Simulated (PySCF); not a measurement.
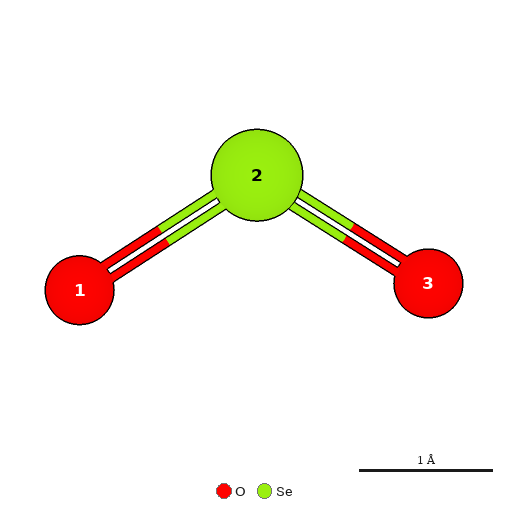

The view is orthographic, and the bar gives the scale. The geometry was computed by an optimisation with PBE0-D3(BJ)/def2-SVP. No frequency run is at hand to confirm it as a minimum.

Give an XYZ file in the frame of the picture: x to the right, y up, z towards the viewer, origin at the mean of the atomic positions.

```xyz
3
SeO2
O   -1.33  -0.31   0.24
Se   0.01   0.56   0.11
O    1.31  -0.26  -0.36
```

The PBE0-D3(BJ)/def2-SVP geometry optimisation behind this (3 atoms in its input) took 8 s of wall time on one thread (processor not recorded).
